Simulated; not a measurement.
# Amorphous HgSe₀.₂₄S₀.₇₆: pair distribution functions

Amorphous HgSe₀.₂₄S₀.₇₆ at 7.67 g/cm³. 66 atoms were held at 2500 K as a melt, then quenched to 500 K at 30 K/ps, with the Stillinger–Weber potential of Zhou and co-workers (2013), and the energy was minimised. g(r) compares the number of pairs at each distance with that of a uniform spread of atoms; distances are smeared by 0.05 Å. Other pairs aren't drawn.

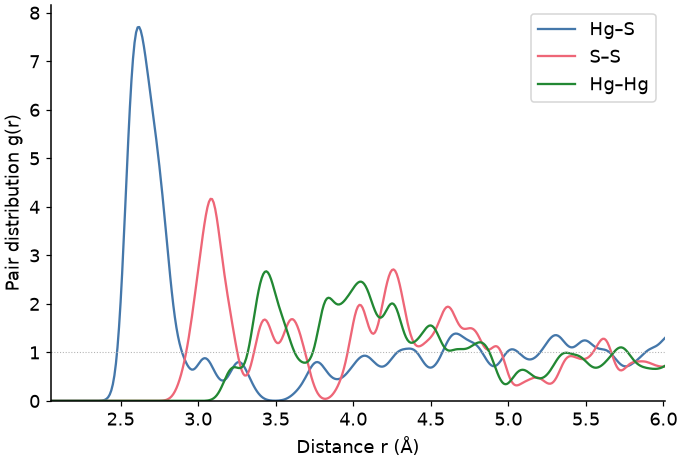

The Hg–S bonds average 2.75 Å, with a spread of 0.20 Å. Any cutoff between 3.35 and 3.63 Å counts the same neighbours: 3.06 for each Hg atom on average. Its Se neighbours aren't counted here. The curves end at 6.0 Å, half the width of the periodic box.

Unless a measurement is named, the values are calculated.

Run time: 22 s on 4 threads of Intel Xeon Platinum 8488C (Sapphire Rapids), shared host (SCF and DOS, PBE, Hg33Se8S25, 66 atoms, k-mesh 1×1×1, cutoff 420 eV).
